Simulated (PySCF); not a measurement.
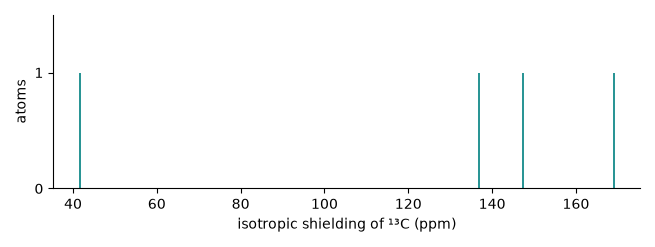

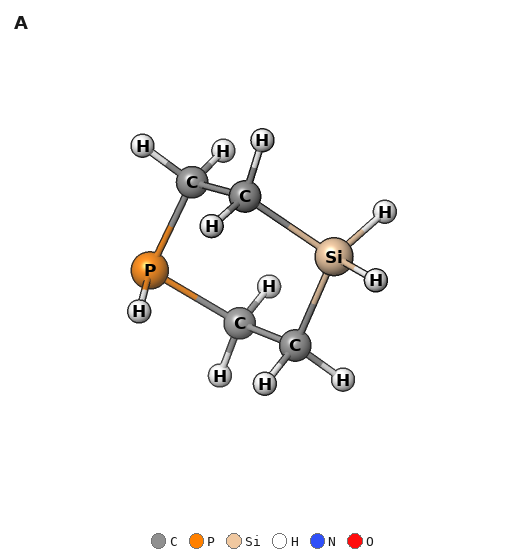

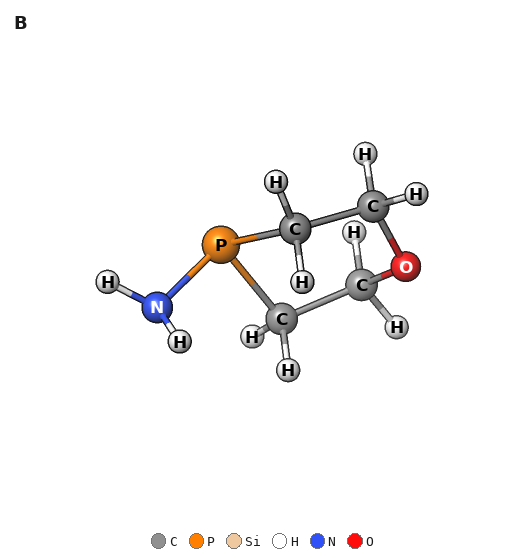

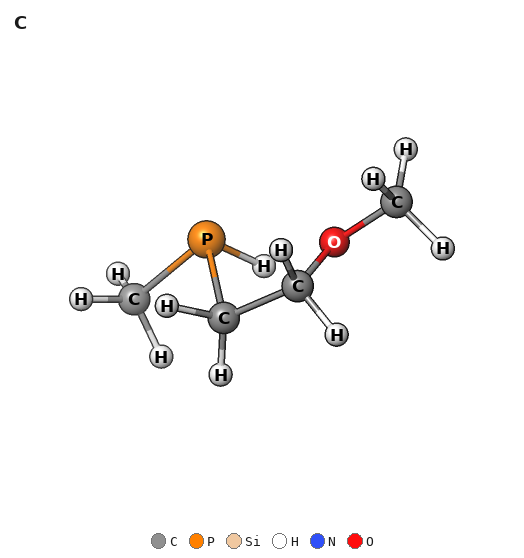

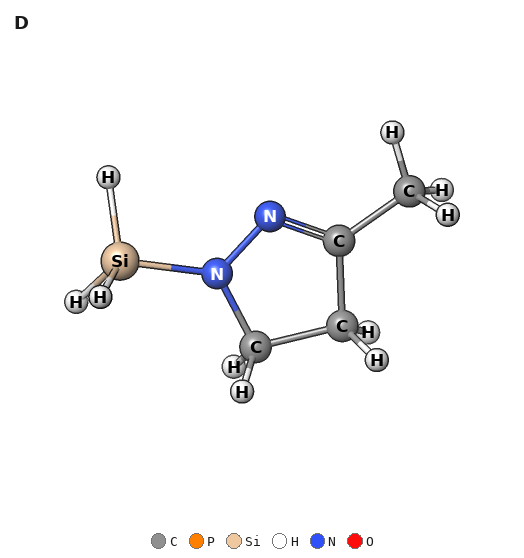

The sticks are computed shieldings of one of the molecules, for one fixed geometry (GFN2-xTB) with near-equal lines merged to their mean. Low shielding means a high chemical shift. Method: GIAO PBE0/pcSseg-1 NMR shielding, non-relativistic, gas phase (PySCF 2.14.0).

**Match the spectrum to a structure.**

D, `CC1=NN([SiH3])CC1`. Its 4 C atoms give lines at 41.6, 137.0, 147.3, 169.0 ppm.

The geometry is semi-empirical. Around P, Si such bond lengths and angles can be off by a tenth of an ångström or more and by several degrees, and values that hang on the shape move with them.

Time and hardware: 4 timed runs behind this (PBE0/pcSseg-1 NMR shielding; inputs of 17 atoms) took 54 to 79 s of wall time each, on one thread (processor not recorded).
